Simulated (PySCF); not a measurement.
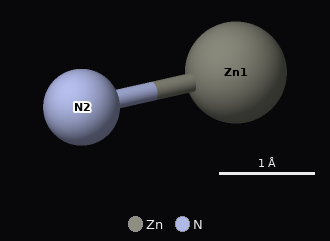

*The structure as given in the input (ball-and-stick view, seen at a tilt; atoms are numbered from 1 in the order of the input). Sticks mark near contacts.*

# Single-point calculation, with input and output: ZnN

The run: single-point calculation of ZnN, multiplicity 4. Method and program: UHF/sto-3g (PySCF 2.14.0).

Some settings of this run were made unusual or wrong on purpose.

## Input
```python
from pyscf import gto, scf

mol = gto.M(
    atom='Zn 0 0 0; N 0 0 1.845',
    basis='sto-3g',
    charge=0,
    spin=3,
    verbose=4,
)
mf = scf.UHF(mol)
field = 0.2  # electric field along z, atomic units
h = mf.get_hcore() + field*mol.intor('int1e_r')[2]
mf.get_hcore = lambda *args: h
e_nuc = mol.energy_nuc() - field*mol.atom_charges() @ mol.atom_coords()[:, 2]
mf.energy_nuc = lambda *args: e_nuc
mf.kernel()
mf.analyze()
print('orbital energies (hartree):', [e[max(0, n-3):n+3].round(4) for e, n in zip(mf.mo_energy, mol.nelec)])
```

Run as:
```bash
OMP_NUM_THREADS=1 python input.py
```

## The program's output
```
PySCF version 2.14.0

[INPUT] verbose = 4
[INPUT] num. atoms = 2
[INPUT] num. electrons = 37
[INPUT] charge = 0
[INPUT] spin (= nelec alpha-beta = 2S) = 3
[INPUT] symmetry False subgroup None
[INPUT] Mole.unit = angstrom
[INPUT] Symbol           X                Y                Z      unit          X                Y                Z       unit  Magmom
[INPUT]  1 Zn     0.000000000000   0.000000000000   0.000000000000 AA    0.000000000000   0.000000000000   0.000000000000 Bohr   0.0
[INPUT]  2 N      0.000000000000   0.000000000000   1.845000000000 AA    0.000000000000   0.000000000000   3.486544699823 Bohr   0.0

nuclear repulsion = 60.231552462439
number of shells = 11
number of NR pGTOs = 69
number of NR cGTOs = 23
basis = sto-3g
ecp = {}

******** <class 'pyscf.scf.uhf.UHF'> ********
method = UHF
initial guess = minao
damping factor = 0
level_shift factor = 0
DIIS = <class 'pyscf.scf.diis.CDIIS'>
diis_start_cycle = 1
diis_space = 8
diis_damp = 0
SCF conv_tol = 1e-09
SCF conv_tol_grad = None
SCF max_cycles = 50
direct_scf = True
direct_scf_tol = 1e-13
number electrons alpha = 20  beta = 17
Set gradient conv threshold to 3.16228e-05
init E= -1808.47573524572
  alpha nocc = 20  HOMO = 0.139695750260487  LUMO = 0.361291472423551
  beta  nocc = 17  HOMO = -0.373686392373237  LUMO = -0.0630810500961686

WARN: HOMO 0.139695750260487 >= LUMO -0.0630810500961686

cycle= 1 E= -1809.34922139322  delta_E= -0.873  |g|= 0.957  |ddm|= 2.55
  alpha nocc = 20  HOMO = 1.1856309235294  LUMO = 1.20657208681268
  beta  nocc = 17  HOMO = 0.800075773975616  LUMO = 0.811453494214135

WARN: HOMO 1.1856309235294 >= LUMO 0.811453494214135

cycle= 2 E= -1792.56945563679  delta_E= 16.8  |g|= 1.76  |ddm|= 4.52
  alpha nocc = 20  HOMO = -0.149002680147086  LUMO = 0.307468986277521
  beta  nocc = 17  HOMO = -0.378754510602635  LUMO = 0.154020364601783
  HOMO = -0.149002680147  LUMO = 0.154020364602  gap/eV = 8.24568
cycle= 3 E= -1809.64283242218  delta_E= -17.1  |g|= 0.871  |ddm|=  4.6
  alpha nocc = 20  HOMO = -0.127789456162054  LUMO = 0.351558073650772
  beta  nocc = 17  HOMO = -0.360588400114341  LUMO = 0.187689700155757
  HOMO = -0.127789456162  LUMO = 0.187689700156  gap/eV = 8.58463
cycle= 4 E= -1809.80320372759  delta_E= -0.16  |g|= 0.821  |ddm|= 0.296
  alpha nocc = 20  HOMO = -0.0953710534805699  LUMO = 0.436499689753254
  beta  nocc = 17  HOMO = -0.287284376397952  LUMO = 0.228790502764821
  HOMO = -0.0953710534806  LUMO = 0.228790502765  gap/eV = 8.82089
cycle= 5 E= -1810.06304124551  delta_E= -0.26  |g|= 0.731  |ddm|= 0.555
  alpha nocc = 20  HOMO = -0.0963551101665433  LUMO = 0.438210463303344
  beta  nocc = 17  HOMO = -0.304911119789436  LUMO = 0.225621223841845
  HOMO = -0.0963551101665  LUMO = 0.225621223842  gap/eV = 8.76142
cycle= 6 E= -1810.05976303645  delta_E= 0.00328  |g|= 0.737  |ddm|= 0.0445
  alpha nocc = 20  HOMO = -0.092220561137326  LUMO = 0.431339382362225
  beta  nocc = 17  HOMO = -0.28474643020444  LUMO = 0.231214000396592
  HOMO = -0.0922205611373  LUMO = 0.231214000397  gap/eV = 8.80110
cycle= 7 E= -1810.08429313942  delta_E= -0.0245  |g|= 0.733  |ddm|= 0.0406
  alpha nocc = 20  HOMO = -0.0954091827656218  LUMO = 0.451374273555583
  beta  nocc = 17  HOMO = -0.308923379551819  LUMO = 0.225009174301989
  HOMO = -0.0954091827656  LUMO = 0.225009174302  gap/eV = 8.71903
cycle= 8 E= -1810.07252173216  delta_E= 0.0118  |g|= 0.746  |ddm|= 0.0424
  alpha nocc = 20  HOMO = 0.18990244357138  LUMO = 0.482648627851367
  beta  nocc = 17  HOMO = 0.227679651940714  LUMO = 0.23594004664418
  HOMO = 0.227679651941  LUMO = 0.235940046644  gap/eV = 0.22478
cycle= 9 E= -1810.14227201799  delta_E= -0.0698  |g|= 1.36  |ddm|=  2.3
  alpha nocc = 20  HOMO = 0.233850580666931  LUMO = 0.635431526297257
  beta  nocc = 17  HOMO = 0.293249785868896  LUMO = 0.522854006169001
  HOMO = 0.293249785869  LUMO = 0.522854006169  gap/eV = 6.24785
cycle= 10 E= -1809.43097164148  delta_E= 0.711  |g|= 1.82  |ddm|= 0.72
  alpha nocc = 20  HOMO = 0.217327346983077  LUMO = 0.619029265398121
  beta  nocc = 17  HOMO = 0.277437538570694  LUMO = 0.516225309805421
  HOMO = 0.277437538571  LUMO = 0.516225309805  gap/eV = 6.49775
cycle= 11 E= -1809.5986546609  delta_E= -0.168  |g|= 1.72  |ddm|= 0.0972
  alpha nocc = 20  HOMO = 0.105545118614456  LUMO = 0.552608149657293
  beta  nocc = 17  HOMO = 0.285945581015551  LUMO = 0.473401844611857
  HOMO = 0.285945581016  LUMO = 0.473401844612  gap/eV = 5.10094
cycle= 12 E= -1810.46149839406  delta_E= -0.863  |g|= 1.27  |ddm|= 0.554
  alpha nocc = 20  HOMO = 0.191633038830209  LUMO = 0.575194699847565
  beta  nocc = 17  HOMO = 0.290046635454193  LUMO = 0.500384697130015
  HOMO = 0.290046635454  LUMO = 0.50038469713  gap/eV = 5.72359
cycle= 13 E= -1809.88856470189  delta_E= 0.573  |g|= 1.45  |ddm|= 0.585
  alpha nocc = 20  HOMO = 0.105362315736706  LUMO = 0.536339473879284
  beta  nocc = 17  HOMO = 0.299612615943517  LUMO = 0.471816702888023
  HOMO = 0.299612615944  LUMO = 0.471816702888  gap/eV = 4.68591
cycle= 14 E= -1810.2044538704  delta_E= -0.316  |g|= 1.29  |ddm|= 0.229
  alpha nocc = 20  HOMO = 0.0757039657854067  LUMO = 0.561745160199279
  beta  nocc = 17  HOMO = 0.299378320220194  LUMO = 0.407683263066802
  HOMO = 0.29937832022  LUMO = 0.407683263067  gap/eV = 2.94713
cycle= 15 E= -1810.57130328636  delta_E= -0.367  |g|= 1.16  |ddm|= 0.57
  alpha nocc = 20  HOMO = -0.0158117702271793  LUMO = 0.508946551815366
  beta  nocc = 17  HOMO = 0.263892402463593  LUMO = 0.353321064432011
  HOMO = 0.263892402464  LUMO = 0.353321064432  gap/eV = 2.43348
cycle= 16 E= -1810.85856059767  delta_E= -0.287  |g|= 0.946  |ddm|= 0.317
  alpha nocc = 20  HOMO = -0.0487287522808797  LUMO = 0.464013332550132
  beta  nocc = 17  HOMO = 0.0221719528452737  LUMO = 0.31648908819144
  HOMO = 0.0221719528453  LUMO = 0.316489088191  gap/eV = 8.00878
cycle= 17 E= -1811.55048272804  delta_E= -0.692  |g|= 0.17  |ddm|=  1.3
  alpha nocc = 20  HOMO = -0.101537625189905  LUMO = 0.545203907334576
  beta  nocc = 17  HOMO = -0.134280395547569  LUMO = 0.309292877157249
  HOMO = -0.10153762519  LUMO = 0.309292877157  gap/eV = 11.17927
cycle= 18 E= -1811.58059219328  delta_E= -0.0301  |g|= 0.0765  |ddm|= 0.214
  alpha nocc = 20  HOMO = -0.110748062913266  LUMO = 0.5891777020902
  beta  nocc = 17  HOMO = -0.128734334938854  LUMO = 0.356804827733917
  HOMO = -0.110748062913  LUMO = 0.356804827734  gap/eV = 12.72276
cycle= 19 E= -1811.59017032175  delta_E= -0.00958  |g|= 0.0352  |ddm|= 0.134
  alpha nocc = 20  HOMO = -0.113178614012224  LUMO = 0.608104078105193
  beta  nocc = 17  HOMO = -0.136371532983949  LUMO = 0.356475455149116
  HOMO = -0.113178614012  LUMO = 0.356475455149  gap/eV = 12.77994
cycle= 20 E= -1811.59301321701  delta_E= -0.00284  |g|= 0.0109  |ddm|=  0.1
  alpha nocc = 20  HOMO = -0.113385648341304  LUMO = 0.609295739610681
  beta  nocc = 17  HOMO = -0.137659453726193  LUMO = 0.357561974639007
  HOMO = -0.113385648341  LUMO = 0.357561974639  gap/eV = 12.81514
cycle= 21 E= -1811.59332811277  delta_E= -0.000315  |g|= 0.00665  |ddm|= 0.0349
  alpha nocc = 20  HOMO = -0.109011601775837  LUMO = 0.608237588619437
  beta  nocc = 17  HOMO = -0.139807169319667  LUMO = 0.357859970431376
  HOMO = -0.109011601776  LUMO = 0.357859970431  gap/eV = 12.70422
cycle= 22 E= -1811.59349269338  delta_E= -0.000165  |g|= 0.00323  |ddm|= 0.0377
  alpha nocc = 20  HOMO = -0.105873955556743  LUMO = 0.605575656520559
  beta  nocc = 17  HOMO = -0.140673818217422  LUMO = 0.35806527351154
  HOMO = -0.105873955557  LUMO = 0.358065273512  gap/eV = 12.62443
cycle= 23 E= -1811.59353200949  delta_E= -3.93e-05  |g|= 0.000822  |ddm|= 0.0248
  alpha nocc = 20  HOMO = -0.105153590600678  LUMO = 0.606284625776519
  beta  nocc = 17  HOMO = -0.141649687476231  LUMO = 0.358243934165741
  HOMO = -0.105153590601  LUMO = 0.358243934166  gap/eV = 12.60969
cycle= 24 E= -1811.59353446187  delta_E= -2.45e-06  |g|= 0.000157  |ddm|= 0.00804
  alpha nocc = 20  HOMO = -0.105215114297289  LUMO = 0.606133298301573
  beta  nocc = 17  HOMO = -0.141429177906412  LUMO = 0.358202016597555
  HOMO = -0.105215114297  LUMO = 0.358202016598  gap/eV = 12.61022
cycle= 25 E= -1811.59353452471  delta_E= -6.28e-08  |g|= 2.88e-05  |ddm|= 0.000908
  alpha nocc = 20  HOMO = -0.105203675067483  LUMO = 0.606129453520973
  beta  nocc = 17  HOMO = -0.141454388586662  LUMO = 0.358203670867423
  HOMO = -0.105203675067  LUMO = 0.358203670867  gap/eV = 12.60996
cycle= 26 E= -1811.59353452626  delta_E= -1.55e-09  |g|= 2.8e-06  |ddm|= 0.000159
  alpha nocc = 20  HOMO = -0.105204502858409  LUMO = 0.60613106353317
  beta  nocc = 17  HOMO = -0.141455711280083  LUMO = 0.358202538413782
  HOMO = -0.105204502858  LUMO = 0.358202538414  gap/eV = 12.60995
cycle= 27 E= -1811.59353452627  delta_E= -1.32e-11  |g|= 7.98e-07  |ddm|= 1.43e-05
  alpha nocc = 20  HOMO = -0.105204040211895  LUMO = 0.606130592031198
  beta  nocc = 17  HOMO = -0.141455380340309  LUMO = 0.358202469625137
  HOMO = -0.105204040212  LUMO = 0.358202469625  gap/eV = 12.60993
```

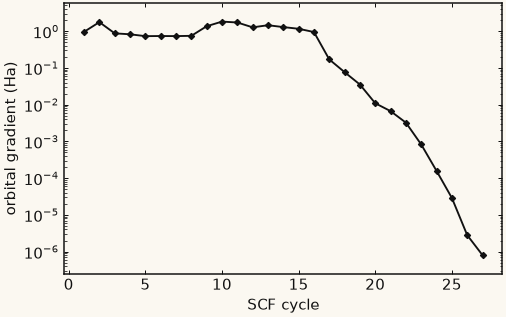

*Convergence of the self-consistent field: orbital gradient against the SCF cycle.*

The residual lingers near 1 from about step 1 to 16 before it falls again.

```
Extra cycle  E= -1811.59353452627  delta_E=    0  |g|= 2.95e-07  |ddm|= 1.65e-06
converged SCF energy = -1811.59353452627  <S^2> = 5.373657  2S+1 = 4.7428502
**** SCF Summaries ****
Total Energy =                       -1811.593534526273743
Nuclear Repulsion Energy =              55.350389882687487
One-electron Energy =                -2634.816400471787802
Two-electron Energy =                  767.872476062826649
Two-electron Coulomb Energy =          843.838809840299518
DFT Exchange-Correlation Energy =      -75.966333777472869
HOMO-LUMO gap [eV] =                    12.609933423356408
**** MO energy ****
                             alpha | beta                alpha | beta
MO #1   energy= -350.256755535493  | -350.251669327944  occ= 1 | 1
MO #2   energy= -44.0401154587836  | -43.9734852775039  occ= 1 | 1
MO #3   energy= -39.4239796672021  | -39.3343173470025  occ= 1 | 1
MO #4   energy= -39.3750578401623  | -39.3188249583204  occ= 1 | 1
MO #5   energy= -39.3750578401621  | -39.3188249583202  occ= 1 | 1
MO #6   energy= -15.2764625921493  | -15.2993545410841  occ= 1 | 1
MO #7   energy= -5.89743508153601  | -5.62917007783365  occ= 1 | 1
MO #8   energy= -4.22783105689816  | -3.8436872995436   occ= 1 | 1
MO #9   energy= -4.1134622620008   | -3.84368729954359  occ= 1 | 1
MO #10  energy= -4.11346226200079  | -3.78527899459252  occ= 1 | 1
MO #11  energy= -0.816535381754176 | -0.785135248031465 occ= 1 | 1
MO #12  energy= -0.816535381754167 | -0.64225785814573  occ= 1 | 1
MO #13  energy= -0.772656268210355 | -0.56039440130996  occ= 1 | 1
MO #14  energy= -0.692557076746285 | -0.560394401309956 occ= 1 | 1
MO #15  energy= -0.692557076746282 | -0.344929994496419 occ= 1 | 1
MO #16  energy= -0.599652416444028 | -0.141455380340314 occ= 1 | 1
MO #17  energy= -0.464747713944916 | -0.141455380340309 occ= 1 | 1
MO #18  energy= -0.118531886142158 | 0.358202469625137  occ= 1 | 0
MO #19  energy= -0.118531886142154 | 0.358202469625143  occ= 1 | 0
MO #20  energy= -0.105204040211895 | 0.410013569980567  occ= 1 | 0
MO #21  energy= 0.597190333620782  | 0.606130592031198  occ= 0 | 0
MO #22  energy= 0.597190333620785  | 0.6061305920312    occ= 0 | 0
MO #23  energy= 0.622206965293443  | 0.74108535344982   occ= 0 | 0

To work with the spin densities directly, `use mulliken_meta_spin()` only printing them here.

 ** Mulliken spin pop alpha/beta on meta-lowdin orthogonal AOs **
 ** Mulliken Spin Density (per AO)  **
spin_pop of  0 Zn 1s        0.00000
spin_pop of  0 Zn 2s        0.00000
spin_pop of  0 Zn 3s        0.00000
spin_pop of  0 Zn 4s        0.10211
spin_pop of  0 Zn 2px       0.00000
spin_pop of  0 Zn 2py       0.00000
spin_pop of  0 Zn 2pz      -0.00000
spin_pop of  0 Zn 3px       0.00002
spin_pop of  0 Zn 3py       0.00002
spin_pop of  0 Zn 3pz       0.00001
spin_pop of  0 Zn 4px       0.89365
spin_pop of  0 Zn 4py       0.89365
spin_pop of  0 Zn 4pz       0.21936
spin_pop of  0 Zn 3dxy      0.00000
spin_pop of  0 Zn 3dyz      0.99667
spin_pop of  0 Zn 3dz^2    -0.00276
spin_pop of  0 Zn 3dxz      0.99667
spin_pop of  0 Zn 3dx2-y2   -0.00000
spin_pop of  1 N 1s        0.00002
spin_pop of  1 N 2s        0.10699
spin_pop of  1 N 2px      -0.89034
spin_pop of  1 N 2py      -0.89034
spin_pop of  1 N 2pz       0.57428
 ** Mulliken Spin Density (per atom)  **
spin density of  0 Zn =      4.09940
spin density of  1 N =     -1.09940
 ** Mulliken pop alpha/beta on meta-lowdin orthogonal AOs **
 ** Mulliken pop       alpha | beta **
pop of  0 Zn 1s        1.00000 | 1.00000
pop of  0 Zn 2s        0.99999 | 0.99999
pop of  0 Zn 3s        1.00000 | 0.99999
pop of  0 Zn 4s        0.91125 | 0.80915
pop of  0 Zn 2px       1.00000 | 1.00000
pop of  0 Zn 2py       1.00000 | 1.00000
pop of  0 Zn 2pz       1.00000 | 1.00000
pop of  0 Zn 3px       1.00000 | 0.99998
pop of  0 Zn 3py       1.00000 | 0.99998
pop of  0 Zn 3pz       0.99999 | 0.99999
pop of  0 Zn 4px       0.95127 | 0.05763
pop of  0 Zn 4py       0.95127 | 0.05763
pop of  0 Zn 4pz       0.43418 | 0.21482
pop of  0 Zn 3dxy      1.00000 | 1.00000
pop of  0 Zn 3dyz      0.99935 | 0.00268
pop of  0 Zn 3dz^2     0.99095 | 0.99372
pop of  0 Zn 3dxz      0.99935 | 0.00268
pop of  0 Zn 3dx2-y2    1.00000 | 1.00000
pop of  1 N 1s        0.99999 | 0.99997
pop of  1 N 2s        0.98566 | 0.87867
pop of  1 N 2px       0.04938 | 0.93972
pop of  1 N 2py       0.04938 | 0.93972
pop of  1 N 2pz       0.67798 | 0.10370
In total            20.00000 | 17.00000
 ** Mulliken atomic charges   ( Nelec_alpha | Nelec_beta ) **
charge of  0Zn =     -0.37582  (    17.23761     13.13821 )
charge of  1N =      0.37582  (     2.76239      3.86179 )
Dipole moment(X, Y, Z, Debye): -0.00000, -0.00000, 11.13854
orbital energies (hartree): [array([-0.1185, -0.1185, -0.1052,  0.5972,  0.5972,  0.6222]), array([-0.3449, -0.1415, -0.1415,  0.3582,  0.3582,  0.41  ])]
```

## What the run reported

| quantity | value |
| --- | --- |
| outcome | converged |
| SCF energy | −1811.593535 hartree |
| ⟨S²⟩ | 5.374 |
| dipole moment | 11.14 D |
| hardware | 1 CPU thread, shared host |
| wall time | 0.72 s |

## What went wrong

Some settings of this run were drawn to be unusual or wrong. It converged; results that depend on the unusual settings are not reference values. ⟨S²⟩ is 5.37 against 3.75 for a pure state: the solution is spin-contaminated.

Hardware used: one thread of Arm Neoverse V2. The machine was shared with other jobs.
